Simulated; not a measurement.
Single-point calculation, with input and output: Pd

The run: single-point calculation of Pd (Fm-3m, 1 atom in the cell). Method and program: DFT, LDA, all-electron PAW with datasets made for the crystal, scalar-relativistic, no spin polarisation.

It belongs to a series of runs on one base structure; here: volume scaled by 1, crystal datasets. Figures and captions count atoms from 1; the log counts them from 0 in places.

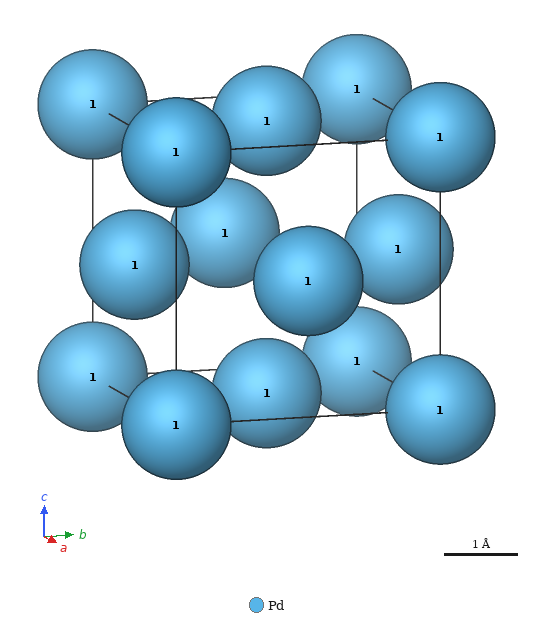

The input geometry (spheres-only view of the cell 4 times as large as that of the calculation, set on its symmetry axes, seen slightly off an axis; atoms are numbered from 1 in the order of the input).

Key numbers:

```csv
quantity,value
outcome,converged
space group (tolerance 0.01 Å),Fm-3m (225)
electrons in bands (core shells apart),10
free energy,−137178.5774 eV
Fermi energy,22.350 eV
pressure,−0.02 GPa
largest force (length of the vector),under 0.001 eV/Å
hardware,"1 thread of Arm Neoverse V1, 112 GiB of memory available, shared host"
wall time,9.9 s
peak memory,0.42 GiB
```

Input:
```yaml
crystal:
  lattice:
    - [0.0, 1.9205944173, 1.9205944173]
    - [1.9205944173, 0.0, 1.9205944173]
    - [1.9205944173, 1.9205944173, 0.0]
  atoms:
    - { symbol: Pd, position: [0.0, 0.0, 0.0] }
kpoints:
  mp_grid: { grid: [19, 19, 19] }
scf:
  occupations: { method: fermi_dirac, width: 0.08 }
hamiltonian:
  xc: lda
  pseudopotentials: { kind: all_electron, datasets: crystal }
output:
  forces: true
  stress: true
  eigenvalues: true
```

Run as:
```bash
dft run input.yaml --threads 1 --pin off --max-ram 2048MiB --backend cpu --events-out ev --progress --plain --runs-dir out
```

What the program printed:
```
hamiltonian.pseudopotentials.datasets: crystal makes datasets for this crystal and solves the spheres of its atoms anew in each pass: cutoff 280.0 eV, the density's 1120.0 eV; recipe a37dc37fdbd9.33, for an error of 0.50 meV an atom under PBE, 0.5 meV for the cell; an energy difference from a run of another recipe may be off by several times the error for the cell, under r2SCAN by more, where some 0.1 meV an atom stays at smaller errors; Pd in spheres of 1.355 Å, 10 of its electrons in bands, 8 on its site; only band paths and densities of states list, in semicore columns, the levels of the semicore shells that are solved separately: 4s of Pd, 4p of Pd
Engine: dft, aarch64-unknown-linux-gnu
Pseudopotentials: kind: all_electron
Pseudopotential: Pd, paw, valence charge 18, recommended cutoff 280 eV (normal), crystal/all_electron/lda/scalar/gaussian/Pd, Koelling and Harmon's equation, gaussian nucleus
Functional definition: SPW92
  exchange = slater_x
  correlation = pw_c
Crystal: 1 atoms, lattice volume = 14.169 Å³
Basis set: ecut = 280 eV, 169 PW (Γ)
Bands: 9, of which v1, the nominal top of the filled ones, is band 5 counted from 1 (4 counted from 0)
Symmetry: 48 space group operations
Space group: Fm-3m (ITA 225), of the structure as read, at distance tolerance 2.4e-5 Å
k-points: 220 of 6859
Non-local potential: Pd, projectors of the file, l = 0: 1, l = 1: 1, l = 2: 2
PAW form: soft (Blöchl's): semilocal exchange-correlation on the pseudo side does not see the compensation charge
PAW one-centre angular grid: Pd, 590 points (default); XC on its mesh's 1871 points in the sphere
Initial density: superposition of atomic densities (neutral atoms: chi_scale 0, normalization atom)
Initial wavefunctions: pseudopotential atomic-orbital guess
Functional: x = slater, c = lda
iter 1 solved again at ethr=1.77e-2 eV; its pass at ethr=1.00e-1 eV (dr2=1.77e0 eV) is discarded
SCF iter   1: F=—  HF=-137179.091924 eV  |F-HF|=—  |Δ(HF+E_count)|=         —  Δρ=1.19e-1  dr2=1.85e0  ethr=1.77e-2  ⟨swp⟩=2.2  Hψ=11663  notcnv=0
preconditioner: auto → none  [metal: Δε(μ)=0.005 eV  Ē_g=14.029 eV  σ=0.080 eV  W_gap=0.02  n_scr=0 (ndim 8)  ℏωp=31.2 eV  f_vac=0.000  D(μ)=2.16/eV (n_scr^D=26)]
iter 2 solved again at ethr=9.27e-4 eV; its pass at ethr=1.77e-2 eV (dr2=9.27e-2 eV) is discarded
SCF iter   2: F=—  HF=-137178.650202 eV  |F-HF|=—  |Δ(HF+E_count)|=   4.42e-1  Δρ=2.80e-2  dr2=9.32e-2  ethr=9.27e-4  ⟨swp⟩=2.3  Hψ=8305  notcnv=0  defer=6
SCF iter   3: F=—  HF=-137178.585685 eV  |F-HF|=—  |Δ(HF+E_count)|=   6.45e-2  Δρ=9.24e-3  dr2=1.05e-2  ethr=9.27e-4  ⟨swp⟩=3.0  Hψ=5106  notcnv=0
SCF iter   4: F=—  HF=-137178.577153 eV  |F-HF|=—  |Δ(HF+E_count)|=   8.53e-3  Δρ=1.02e-3  dr2=3.42e-5  ethr=1.05e-4  ⟨swp⟩=2.0  Hψ=4706  notcnv=0  defer=1
SCF iter   5: F=—  HF=-137178.577446 eV  |F-HF|=—  |Δ(HF+E_count)|=   2.93e-4  Δρ=3.52e-4  dr2=4.11e-6  ethr=3.42e-7  ⟨swp⟩=3.0  Hψ=4063  notcnv=0
SCF iter   6: F=—  HF=-137178.577424 eV  |F-HF|=—  |Δ(HF+E_count)|=   2.19e-5  Δρ=8.44e-5  dr2=1.97e-7  ethr=4.11e-8  ⟨swp⟩=3.0  Hψ=5100  notcnv=0
SCF iter   7: F=—  HF=-137178.577424 eV  |F-HF|=—  |Δ(HF+E_count)|=   7.86e-7  Δρ=1.07e-5  dr2=1.18e-8  ethr=1.97e-9  ⟨swp⟩=3.0  Hψ=3567  notcnv=0
SCF iter   8: F=-137178.577424 eV  HF=-137178.577424 eV  |F-HF|=2.91e-11  |Δ(HF+E_count)|=   9.87e-9  Δρ=6.55e-7  dr2=4.30e-11  ethr=1.18e-10  ⟨swp⟩=2.2  Hψ=3205  notcnv=0
SCF 1 converged in 8 iterations: F = -137178.577426 eV  dr2 = 4.30e-11
  Residual-converged pass: ⟨swp⟩=3.0  Hψ=3780  notcnv=0  max |occ|·‖R‖ = 3.6e-6 eV (tolerance 3.7e-6 eV)  dr2=6.26e-11  dr2_onsite=1.27e-10  max |Δocc| = 7.1e-11
  greatest PAW one-centre occupation: 0.849 electrons in one spin orbital (limit 2), on the Pd atom at site 0 (counted from 0), in its partial waves of l = 2
SCF converged after 8 iterations
Free energy (F): -137178.577426 eV
Harris-Foulkes:  -137178.577426 eV  (|F-HF|=2.91e-11)
Internal energy: -137178.534074 eV  (E = F + TS)
E sigma→0 (E₀):  -137178.555750 eV
Entropy (-TS):   -0.043352 eV (-43.352 meV/atom)
Past the cutoff: the bands carry plane waves up to 1.75 times it, of which those up to 1.5 times it add -0.000554 eV an atom, each by itself; the spheres take 0.000401 eV an atom off the energy for waves past 1.75 times it
By the cutoff:   a pressure is off by up to 0.010 GPa (1.2 times the spheres' own share and the shells' term, over an atom's volume, and 0.004 GPa: a bound that held against runs at twice the plane waves)
Past the cutoffs: a stress includes 0.0045 GPa for waves and charges beyond them, in addition to the slope of what the spheres take
In the spheres:  the bands' charges fall short by 5.9e-7 e at most (sound up to 1e-3), those of shells solved beside the bands by 3.5e-7 e (sound up to 5e-4)
Fermi energy:    22.350081 eV
--- Per-component energies (eV) ---
  E_band       = 195.102384
  E_kinetic    = 147.796817
  E_local      = -1228.449411  (includes V_loc(G=0)·N_el)
  E_nonlocal   = 216.467076
  E_hartree    = 694.846873
  E_xc         = -68.388449
  E_vxc        = -77.815740  (∫ρ·V_xc dr)
  E_paw        = -138856.518774  (= ΣΔE_a)
  E_vpaw       = -4952.675334  (= ΣTr[D̂ρ^β])
  E_ewald      = -2784.373116
  E_smearing   = -0.043352  (= −TS)
  E_closure    = 4700.084910  (closes the sum)
  Σ components = -137178.577426   (vs F -137178.577426, Δ=0.00e0)
  The terms above E_closure are by the made datasets' own strengths, without shells solved beside the bands.
--- Forces (eV/Å), atoms counted from 1 ---
  atom   1  Pd     0.00000000     0.00000000     0.00000000
  max |Σ_I F_I| component: 3.49e-32 eV/Å
--- Stress (GPa, compression-positive) ---
       -0.017230       0.000000       0.000000
       -0.000000      -0.017230      -0.000000
        0.000000      -0.000000      -0.017230
  P = ⅓ Tr σ = -0.0172 GPa (-0.172 kbar)
  It holds what live shells' own plane waves past their cutoff add
--- Band table (eV; the first three rows and the last of 220) ---
  k-point 0: bands = ["14.7309", "19.2612", "19.2612", "19.2612", "21.0157", "21.0157", "39.2934"]
  k-point 1: bands = ["14.8360", "19.2216", "19.2991", "19.2991", "20.9966", "20.9966", "39.4160"]
  k-point 2: bands = ["15.1406", "19.1206", "19.3998", "19.3998", "20.9544", "20.9544", "39.7219"]
  k-point 219: bands = ["17.6755", "18.4841", "18.8670", "20.9070", "22.6129", "31.0813", "31.2287"]
```
